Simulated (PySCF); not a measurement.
# NMR shielding calculation of C₃H₁₀N (charge +1)

System: C₃H₁₀N, charge +1, SMILES CC(C)[NH3+].
Method: GIAO BP86/def2-SVP NMR shielding, non-relativistic, gas phase (PySCF 2.14.0).

The geometry comes from this level: GFN2-xTB. Figures and captions count atoms from 1; the log counts them from 0 in places.

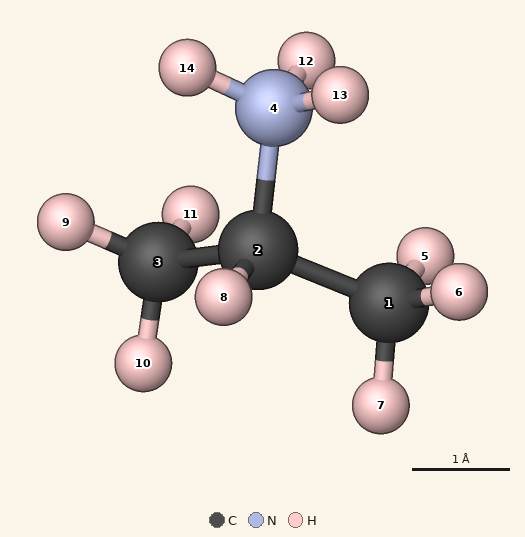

*The input geometry (ball-and-stick view, seen at a tilt; atoms are numbered from 1 in the order of the input).*

### Input
```
{"job": {"kind": "nmr", "xc": "BP86", "basis": "def2-SVP", "pop": false}, "charge": 1, "multiplicity": 1}
C     -0.366210    -1.263394     0.591295
C      0.139330     0.149990     0.375633
C     -0.935687     1.090673    -0.133434
N      1.248396     0.100694    -0.654541
H     -0.795173    -1.672144    -0.320676
H      0.424760    -1.922338     0.941046
H     -1.145503    -1.259684     1.347307
H      0.579330     0.540429     1.297201
H     -0.546318     2.092894    -0.295131
H     -1.731720     1.164504     0.601318
H     -1.374726     0.723746    -1.058304
H      0.865214    -0.264860    -1.537065
H      2.007894    -0.519911    -0.347357
H      1.629735     1.038928    -0.829458
```

The first line tells a small driver script what to run in PySCF; the rest is the geometry in Å.

Command:
```bash
OMP_NUM_THREADS=1 python <driver script> task.json out
```

### Log
```
coarse grid: 10520 points
cycle   1  E = -174.6351510922  dE =  3.467e-01  |g| = 4.451e-01  |ddm| = 3.413e+00
cycle   2  E = -174.5896256530  dE =  4.553e-02  |g| = 6.103e-01  |ddm| = 1.228e+00
cycle   3  E = -174.6917193117  dE = -1.021e-01  |g| = 5.519e-02  |ddm| = 6.386e-01
cycle   4  E = -174.6922870886  dE = -5.678e-04  |g| = 2.441e-02  |ddm| = 7.077e-02
cycle   5  E = -174.6924012581  dE = -1.142e-04  |g| = 6.363e-03  |ddm| = 2.109e-02
cycle   6  E = -174.6924110826  dE = -9.824e-06  |g| = 1.004e-03  |ddm| = 8.315e-03
final grid: 98336 points
cycle   7  E = -174.7194008996  dE = -4.884e-05  |g| = 7.258e-03  |ddm| = 3.414e-02
cycle   8  E = -174.7193848089  dE =  1.609e-05  |g| = 1.078e-02  |ddm| = 1.524e-02
cycle   9  E = -174.7194139812  dE = -2.917e-05  |g| = 5.710e-04  |ddm| = 9.277e-03
cycle  10  E = -174.7194140409  dE = -5.971e-08  |g| = 2.674e-04  |ddm| = 8.301e-04
cycle  11  E = -174.7194140569  dE = -1.600e-08  |g| = 2.508e-05  |ddm| = 2.125e-04
cycle  12  E = -174.7194140570  dE = -1.011e-10  |g| = 1.336e-05  |ddm| = 3.394e-05
```

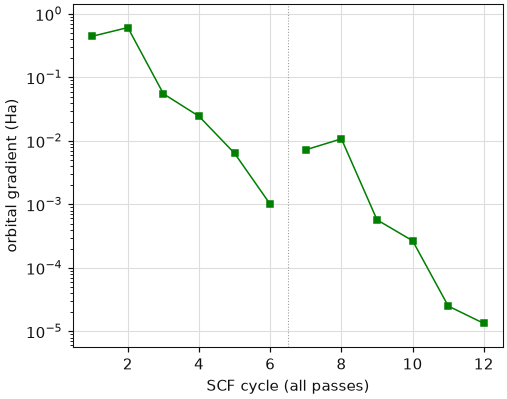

*Convergence of the self-consistent field: orbital gradient against the SCF cycle. The dotted line marks the change from a coarse to the final integration grid.*

The first 6 cycles use a coarse grid, the final grid takes over at cycle 7, and the field converges after 12 cycles in all.

```
converged SCF energy = -174.7194140570

GIAO shielding tensors (ppm)
atom      isotropic    diamagn.    paramagn.     s11        s22        s33       span
  0 C      171.215     246.819     -75.605    158.616    162.070    192.958     34.343
  1 C      139.044     251.023    -111.980    111.482    136.169    169.480     57.998
  2 C      171.211     246.819     -75.608    158.599    162.097    192.936     34.337
  3 N      197.600     313.084    -115.485    178.574    185.724    228.501     49.927
  4 H       30.480      30.998      -0.518     27.228     28.727     35.486      8.258
  5 H       30.238      29.682       0.556     26.079     27.782     36.853     10.775
  6 H       29.673      29.056       0.617     25.430     27.321     36.269     10.839
  7 H       27.755      31.388      -3.633     25.327     25.823     32.114      6.787
  8 H       30.237      29.678       0.559     26.078     27.782     36.852     10.775
  9 H       29.672      29.053       0.619     25.428     27.322     36.266     10.838
 10 H       30.479      30.995      -0.516     27.226     28.727     35.483      8.257
 11 H       27.525      30.113      -2.587     23.414     24.585     34.577     11.163
 12 H       27.005      28.209      -1.204     21.316     23.381     36.317     15.001
 13 H       27.009      28.211      -1.202     21.319     23.386     36.321     15.003
```

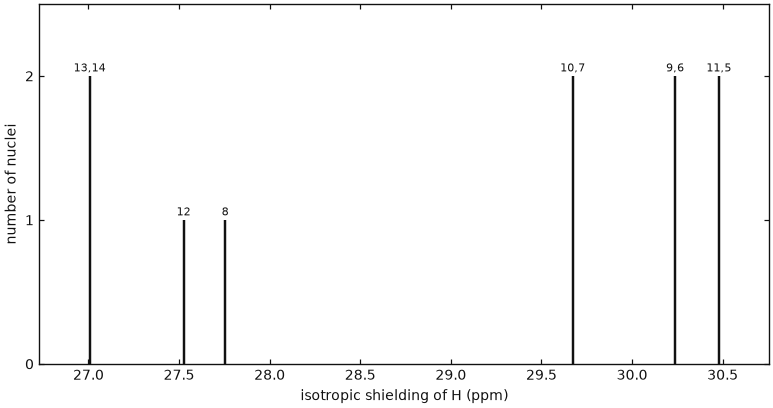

*Isotropic shieldings of the hydrogen nuclei in this fixed geometry, labelled by atom number; shielding grows to the right, so chemical shift grows to the left.*

The least shielded is H13 (27.0 ppm), the most shielded H5 (30.5 ppm).

### Key numbers

```tsv
quantity	value
outcome	converged
total energy	−174.719414 hartree
HOMO	−13.53 eV
LUMO	−5.29 eV
isotropic shielding, C	139.0 to 171.2 ppm
isotropic shielding, N	197.6 ppm
isotropic shielding, H	27.0 to 30.5 ppm
hardware	1 CPU thread, shared host
wall time	6.8 s
peak memory	0.49 GiB
```

### Notes

Settings chosen away from the usual ones: BP86/def2-SVP.

Hardware used: one thread of Arm Neoverse V2. The machine was shared with other jobs.
